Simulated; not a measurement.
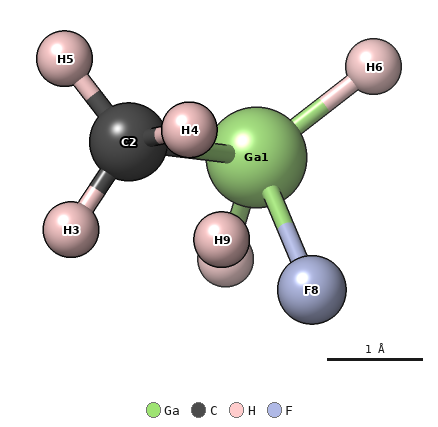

**Figure 1.** The structure as given in the input (ball-and-stick view, seen at a tilt; atoms are numbered from 1 in the order of the input). Sticks mark near contacts. Bond lengths as drawn: C–Ga 2.33 Å, C–H 1.11 Å, F–Ga 2.00 Å and Ga–H 1.57 Å.

## CH₆FGa: geometry relaxation (part 1 of 2)

The run: geometry relaxation of CH₆FGa. Method and program: RKS BLYP-D4/def2-SVP.

The input holds or restrains some coordinates. It belongs to a series of runs on one base structure; here: pulled along the bonds that form and break, towards end A. Figures and captions count atoms from 1; the log counts them from 0 in places.

### The input
```yaml
crystal:
  periodic: [false, false, false]
  atoms:
    - { symbol: Ga, position_ang: [0.0, 0.0, 0.0] }
    - { symbol: C, position_ang: [0.0, 0.0, 2.33] }
    - { symbol: H, position_ang: [-0.9996, -0.3092, 2.7005] }
    - { symbol: H, position_ang: [0.7676, -0.7111, 2.7005] }
    - { symbol: H, position_ang: [0.232, 1.0203, 2.7005] }
    - { symbol: H, position_ang: [1.3596, 0.0, -0.785] }
    - { symbol: H, position_ang: [-1.3596, 0.0, -0.785] }
    - { symbol: F, position_ang: [-0.2561, -1.8806, 0.6306] }
    - { symbol: H, position_ang: [-0.1762, -1.2937, 1.7624] }
basis:
  gaussian: { orbitals: def2-SVP }
hamiltonian:
  xc: blyp
  dispersion: d4
relax:
  f_tol: 0.15
  max_steps: 25
  restrain:
    - { distance: [0, 7], at: 2.9, k: 30.0 }
    - { distance: [8, 1], at: 2.31, k: 30.0 }
    - { distance: [0, 1], at: 1.98, k: 30.0 }
    - { distance: [8, 7], at: 0.92, k: 30.0 }
output:
  orbitals: {}
```

Launch command:
```bash
dft run input.yaml --threads 2 --pin off --max-ram 3072MiB --backend cpu --events-out ev --progress --plain --runs-dir out
```

### The program's output
```
The last accepted step is kept in [file] (removed where the run ends without a failure and the disk answers)
Engine: dft, aarch64-unknown-linux-gnu
Functional definition: BLYP
  parameter beta = 0.0042
  parameter a = 0.04918
  parameter b = 0.132
  parameter c = 0.2533
  parameter d = 0.349
  exchange = b88_x(beta = beta)
  correlation = lyp_c(a = a, b = b, c = c, d = d)
1009 factors; their error is unknown
mean field evaluation 1: about -56209.5978 eV, gradient 6.7e1 eV
mean field evaluation 2: about -56185.7257 eV, gradient 1.1e2 eV
mean field evaluation 4: about -56218.6191 eV, gradient 1.3e1 eV
mean field evaluation 8: about -56218.9362 eV, gradient 2.4e-1 eV
mean field evaluation 16: about -56218.8957 eV, gradient 8.2e-5 eV
mean field -56218.89568536 eV, -2066.0063099007 hartree, gradient 1.3e-5 eV, S^2 0.000000; 0 other end points of the search recorded, 0 dependent functions left out
the calculation of the forces begins
reference -56218.89600426 eV, -2066.0063216201 hartree; 26, 26 occupied and 64, 64 virtual orbitals, 1009 factors
relax step   1: F+E_penalty+E_count = -56219.18776988 eV  Δ(F+E_penalty+E_count) = +0.000e0 eV  max|allowed force component| = 2.931e0 eV/Å  E_restraint = 27.68777537 eV  max|allowed force component, restraints' pulls added| = 2.928e1 eV/Å  Δτ_max = 0.0000 Å  (27 SCF iters, accepted)
  distance Ga 0 - F 7 = 2.0000 Å
  distance H 8 - C 1 = 1.4237 Å
  distance Ga 0 - C 1 = 2.3300 Å
  distance H 8 - F 7 = 1.2774 Å
these checks for a lower state are left out or cut short: starts, cluster_reference, orbital_swaps, neighbouring_geometries, increment
1009 factors; their error is unknown
mean field -56219.33815231 eV, -2066.0225702613 hartree, gradient 2.0e-5 eV, S^2 0.000000; 0 other end points of the search recorded, 0 dependent functions left out
the calculation of the forces begins
reference -56219.33846819 eV, -2066.0225818696 hartree; 26, 26 occupied and 64, 64 virtual orbitals, 1009 factors
relax step   2: F+E_penalty+E_count = -56219.63074297 eV  Δ(F+E_penalty+E_count) = -4.430e-1 eV  max|allowed force component| = 2.941e0 eV/Å  E_restraint = 13.33617834 eV  max|allowed force component, restraints' pulls added| = 2.131e1 eV/Å  Δτ_max = 0.1948 Å  (34 SCF iters, accepted)
  distance Ga 0 - F 7 = 2.2700 Å
  distance H 8 - C 1 = 1.6918 Å
  distance Ga 0 - C 1 = 2.2579 Å
  distance H 8 - F 7 = 1.1010 Å
these checks for a lower state are left out or cut short: starts, cluster_reference, orbital_swaps, neighbouring_geometries, increment
1009 factors; their error is unknown
mean field evaluation 32: about -56219.4095 eV, gradient 5.0e-4 eV
mean field -56219.40952700 eV, -2066.0251932328 hartree, gradient 2.0e-5 eV, S^2 0.000000; 0 other end points of the search recorded, 0 dependent functions left out
the calculation of the forces begins
reference -56219.40984205 eV, -2066.0252048106 hartree; 26, 26 occupied and 64, 64 virtual orbitals, 1009 factors
relax step   3: F+E_penalty+E_count = -56219.69664403 eV  Δ(F+E_penalty+E_count) = -6.590e-2 eV  max|allowed force component| = 4.769e0 eV/Å  E_restraint = 4.71428511 eV  max|allowed force component, restraints' pulls added| = 1.097e1 eV/Å  Δτ_max = 0.1947 Å  (34 SCF iters, accepted)
  distance Ga 0 - F 7 = 2.5181 Å
  distance H 8 - C 1 = 1.9512 Å
  distance Ga 0 - C 1 = 2.1784 Å
  distance H 8 - F 7 = 0.9374 Å
these checks for a lower state are left out or cut short: starts, cluster_reference, orbital_swaps, neighbouring_geometries, increment
1009 factors; their error is unknown
mean field -56219.46266579 eV, -2066.0271460475 hartree, gradient 1.3e-5 eV, S^2 0.000000; 0 other end points of the search recorded, 0 dependent functions left out
the calculation of the forces begins
reference -56219.46298023 eV, -2066.0271576026 hartree; 26, 26 occupied and 64, 64 virtual orbitals, 1009 factors
relax step   4: F+E_penalty+E_count = -56219.74265107 eV  Δ(F+E_penalty+E_count) = -4.601e-2 eV  max|allowed force component| = 3.035e0 eV/Å  E_restraint = 0.64702980 eV  max|allowed force component, restraints' pulls added| = 5.080e0 eV/Å  Δτ_max = 0.1948 Å  (29 SCF iters, accepted)
  distance Ga 0 - F 7 = 2.7693 Å
  distance H 8 - C 1 = 2.1756 Å
  distance Ga 0 - C 1 = 2.0680 Å
  distance H 8 - F 7 = 0.9043 Å
these checks for a lower state are left out or cut short: starts, cluster_reference, orbital_swaps, neighbouring_geometries, increment
1009 factors; their error is unknown
mean field -56219.90498176 eV, -2066.0434008594 hartree, gradient 9.4e-6 eV, S^2 0.000000; 0 other end points of the search recorded, 0 dependent functions left out
the calculation of the forces begins
reference -56219.90529630 eV, -2066.0434124186 hartree; 26, 26 occupied and 64, 64 virtual orbitals, 1009 factors
relax step   5: F+E_penalty+E_count = -56220.18101510 eV  Δ(F+E_penalty+E_count) = -4.384e-1 eV  max|allowed force component| = 1.296e0 eV/Å  E_restraint = 0.01633832 eV  max|allowed force component, restraints' pulls added| = 1.036e0 eV/Å  Δτ_max = 0.1946 Å  (29 SCF iters, accepted)
  distance Ga 0 - F 7 = 2.8776 Å
  distance H 8 - C 1 = 2.3014 Å
  distance Ga 0 - C 1 = 2.0004 Å
  distance H 8 - F 7 = 0.9299 Å
these checks for a lower state are left out or cut short: starts, cluster_reference, orbital_swaps, neighbouring_geometries, increment
1009 factors; their error is unknown
mean field -56220.01562847 eV, -2066.0474670509 hartree, gradient 1.2e-5 eV, S^2 0.000000; 0 other end points of the search recorded, 0 dependent functions left out
the calculation of the forces begins
reference -56220.01594452 eV, -2066.0474786658 hartree; 26, 26 occupied and 64, 64 virtual orbitals, 1009 factors
relax step   6: F+E_penalty+E_count = -56220.29190289 eV  Δ(F+E_penalty+E_count) = -1.109e-1 eV  max|allowed force component| = 7.045e-1 eV/Å  E_restraint = 0.01737073 eV  max|allowed force component, restraints' pulls added| = 9.095e-1 eV/Å  Δτ_max = 0.1981 Å  (27 SCF iters, accepted)
  distance Ga 0 - F 7 = 2.8988 Å
  distance H 8 - C 1 = 2.3290 Å
  distance Ga 0 - C 1 = 1.9882 Å
  distance H 8 - F 7 = 0.9470 Å
these checks for a lower state are left out or cut short: starts, cluster_reference, orbital_swaps, neighbouring_geometries, increment
1009 factors; their error is unknown
mean field -56220.01619494 eV, -2066.0474878685 hartree, gradient 1.2e-5 eV, S^2 0.000000; 0 other end points of the search recorded, 0 dependent functions left out
the calculation of the forces begins
reference -56220.01651254 eV, -2066.0474995401 hartree; 26, 26 occupied and 64, 64 virtual orbitals, 1009 factors
relax step   7: F+E_penalty+E_count = -56220.29069953 eV  Δ(F+E_penalty+E_count) = +1.203e-3 eV  max|allowed force component| = 5.091e-1 eV/Å  E_restraint = 0.00535557 eV  max|allowed force component, restraints' pulls added| = 3.322e-1 eV/Å  Δτ_max = 0.1847 Å  (28 SCF iters, accepted)
  distance Ga 0 - F 7 = 2.8904 Å
  distance H 8 - C 1 = 2.3129 Å
  distance Ga 0 - C 1 = 1.9894 Å
  distance H 8 - F 7 = 0.9329 Å
these checks for a lower state are left out or cut short: starts, cluster_reference, orbital_swaps, neighbouring_geometries, increment
1009 factors; their error is unknown
mean field evaluation 64: about -56220.0445 eV, gradient 3.0e-1 eV
mean field -56220.00801451 eV, -2066.0471872433 hartree, gradient 1.4e-5 eV, S^2 0.000000; 0 other end points of the search recorded, 0 dependent functions left out
the calculation of the forces begins
reference -56220.00832984 eV, -2066.0471988312 hartree; 26, 26 occupied and 64, 64 virtual orbitals, 1009 factors
relax step   8: F+E_penalty+E_count = -56220.28347136 eV  Δ(F+E_penalty+E_count) = +7.228e-3 eV  max|allowed force component| = 5.141e-1 eV/Å  E_restraint = 0.00569447 eV  max|allowed force component, restraints' pulls added| = 3.974e-1 eV/Å  Δτ_max = 0.1843 Å  (33 SCF iters, rejected (line search))
  distance Ga 0 - F 7 = 2.8904 Å
  distance H 8 - C 1 = 2.3117 Å
  distance Ga 0 - C 1 = 1.9895 Å
  distance H 8 - F 7 = 0.9340 Å
these checks for a lower state are left out or cut short: starts, cluster_reference, orbital_swaps, neighbouring_geometries, increment
1009 factors; their error is unknown
mean field -56220.03636896 eV, -2066.0482292499 hartree, gradient 5.6e-6 eV, S^2 0.000000; 0 other end points of the search recorded, 0 dependent functions left out
the calculation of the forces begins
reference -56220.03668651 eV, -2066.0482409197 hartree; 26, 26 occupied and 64, 64 virtual orbitals, 1009 factors
relax step   9: F+E_penalty+E_count = -56220.31129037 eV  Δ(F+E_penalty+E_count) = -2.059e-2 eV  max|allowed force component| = 3.986e-1 eV/Å  E_restraint = 0.00628958 eV  max|allowed force component, restraints' pulls added| = 1.080e-1 eV/Å  Δτ_max = 0.0921 Å  (28 SCF iters, accepted)
  distance Ga 0 - F 7 = 2.8905 Å
  distance H 8 - C 1 = 2.3099 Å
  distance Ga 0 - C 1 = 1.9895 Å
  distance H 8 - F 7 = 0.9354 Å
1009 factors; their error is unknown
mean field evaluation 96: about -56220.0364 eV, gradient 1.8e-5 eV
```

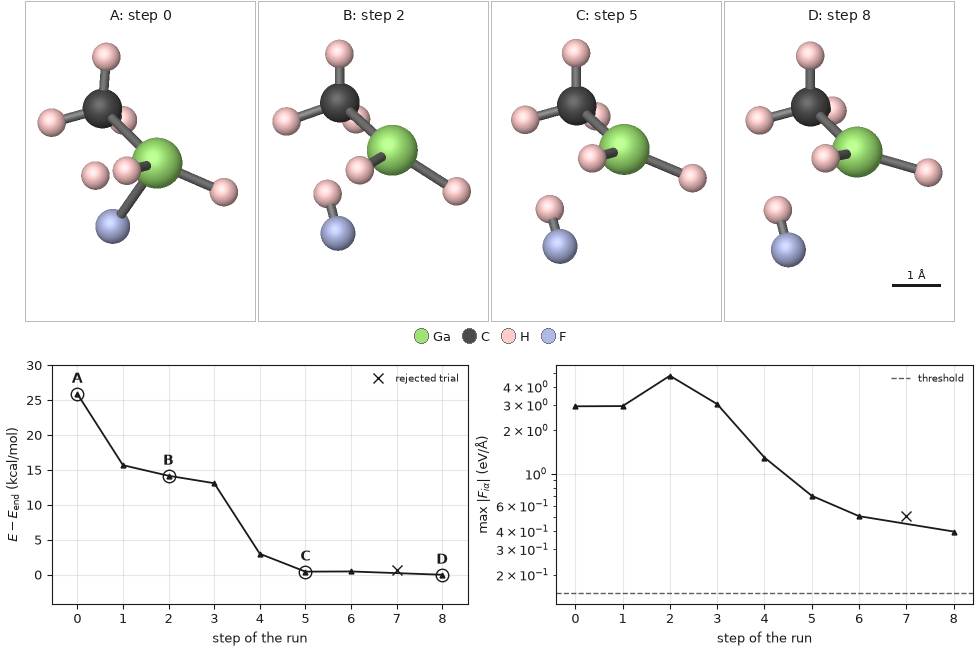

**Figure 2.** Frames of the restrained relaxation (ball-and-stick view, seen at a tilt) above the curves, on which the letters mark them (the first geometry is step 0 here and step 1 in the log).

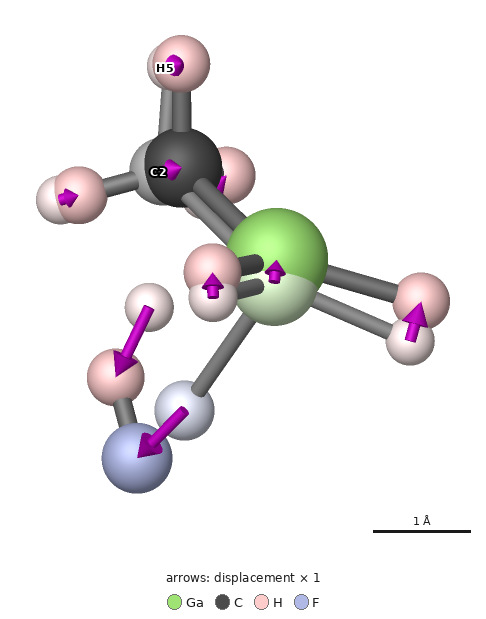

**Figure 3.** Start (faint) and end (solid) with the displacements as pink arrows, at true length (ball-and-stick view, seen at a tilt). The two geometries are laid on each other by the best rigid fit. The atom that moves furthest after the best rigid fit is H9 (0.81 Å). By element the largest moves are H 0.81 Å, F 0.77 Å, Ga 0.25 Å, C 0.25 Å. Among the contacts that change: Ga1–F8 2.000 → 2.890 Å, F8–H9 1.277 → 0.935 Å, Ga1–C2 2.330 → 1.989 Å, Ga1–H6 1.570 → 1.584 Å. New bonds form: F8–H9 (1.28 → 0.94 Å). Bonds break: Ga1–F8 (2.00 → 2.89 Å). Among the angles that change: Ga1–C2–H3 109.5° → 114.5°, H4–C2–H5 109.4° → 104.9°, Ga1–C2–H4 109.5° → 112.8°. The energy falls by 25.9 kcal/mol in 8 geometry steps. Largest force component: 2.9 eV/Å at the start, 0.4 eV/Å at the end. The line search rejected the trial step at point 7 (counted from 0) and went back. (Atoms are counted from 1 in the order of the input.)

The BLYP-D4/def2-SVP relaxation behind this (9 atoms in its input) took 14 s (wall time) on 2 threads of Arm Neoverse V2, with a peak memory of 0.13 GiB. The host was shared, so the time is rough. The program was a development build.
